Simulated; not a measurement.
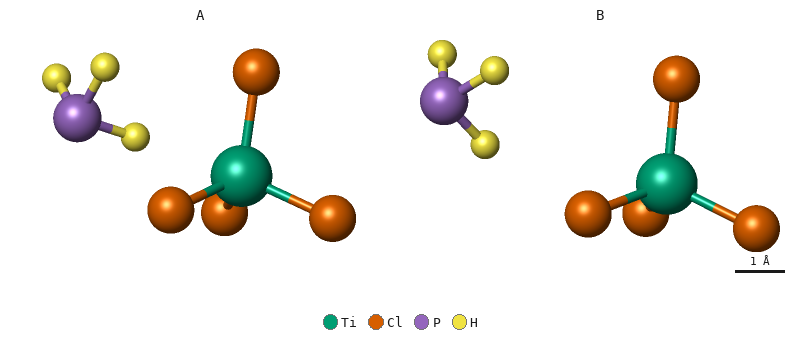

Two geometries of TiPH3Cl4, drawn at one scale. One is the start of a relaxation, the other its converged end. The picture is a ball-and-stick view, seen from a free direction.

These are results of RHF/def2-SVP, not measurements. Settings: no spin polarisation; force threshold 0.03 eV/Å; at most 50 steps.

Which geometry has the lower energy?

Answer. Structure B is the relaxed one. The run was meant to prepare an end point of a later path (reaction) calculation, from a guessed geometry; whether the relaxed structure still is that end point isn't judged here. The atom that moves furthest after the best rigid fit is an H atom (1.06 Å). Largest moves by element: H 1.06 Å, P 0.78 Å, Cl 0.56 Å, Ti 0.56 Å. Some distances before and after: H–Ti 2.650 → 4.142 Å, Cl–Ti 2.314 → 2.169 Å, Cl–Ti 2.157 → 2.168 Å. Bond angles that change, for instance: Cl–Ti–Cl 114.3° → 109.4°, Cl–Ti–Cl 104.9° → 109.5°, Cl–Ti–Cl 113.4° → 109.5°. Over 13 accepted moves (14 points after the start) the energy falls by 0.483 eV. Largest force component: 1.6 eV/Å at the start, 0.0014 eV/Å at the end. The line search rejected the trial step at point 10 of the run, counted from 0. The forces were under the threshold at step 5 (counted from 0), but the run went on from there.

Limits of the set-up: the start holds two separate molecules, 2.6 Å apart at their closest, whose relative position is a soft coordinate and is computed without a dispersion correction; Hartree-Fock leaves out electron correlation.

The run behind this (9 atoms in its input) took 28 s (wall time) on 4 threads of Arm Neoverse V2, with a peak memory of 0.41 GiB. Command: `dft run input.yaml --threads 4 --pin off --max-ram 5120MiB --backend cpu --events-out ev --progress --plain --runs-dir out`. The host was shared, so the time is rough. The program was a development build.
